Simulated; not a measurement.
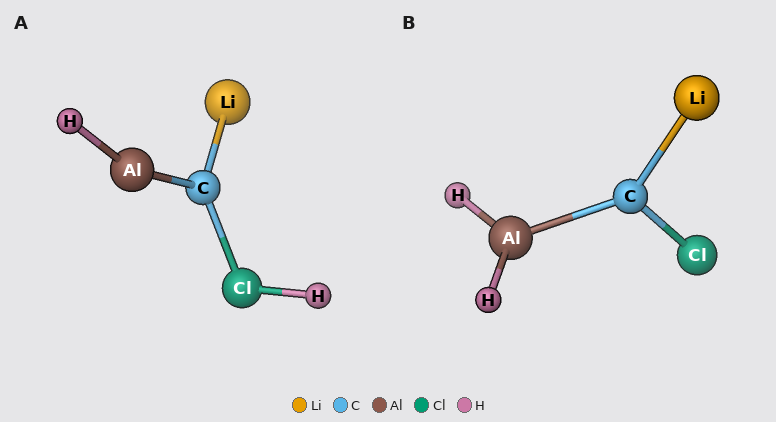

2 stationary structures of one formula. Charge +1, singlet. Geometries: PBE0-D4/def2-TZVP. Electronic energies: PBE0-D4/def2-TZVP, without zero-point energy. No frequency run is at hand to confirm each as a minimum.

Question: Which structure is the most stable?

Answer: B is lowest (Cs); A lies 1.365 eV above it (C1).

Give E(B) − E(A) in eV at these levels too: RHF-CCSD(T) (frozen core)/def2-TZVPP; PBE0-D4/def2-TZVP; PBE-D4/def2-TZVPP; r2SCAN-D4/def2-TZVPP; B3LYP-D4/def2-TZVPP; ωB97M-V/def2-TZVPP; PBE0-D4/def2-TZVPP.

```csv
level,E(B) − E(A) (eV)
RHF-CCSD(T) (frozen core)/def2-TZVPP,−1.558
PBE0-D4/def2-TZVP,−1.365
PBE-D4/def2-TZVPP,−1.195
r2SCAN-D4/def2-TZVPP,−1.352
B3LYP-D4/def2-TZVPP,−1.503
ωB97M-V/def2-TZVPP,−1.545
PBE0-D4/def2-TZVPP,−1.344
```

Timing: 14 timed runs behind this (inputs of 6 atoms) took 1.1 to 33 s of wall time each (median 2 s), on 2 threads of Intel Xeon 6975P-C. The hosts were shared, and the program was a development build.
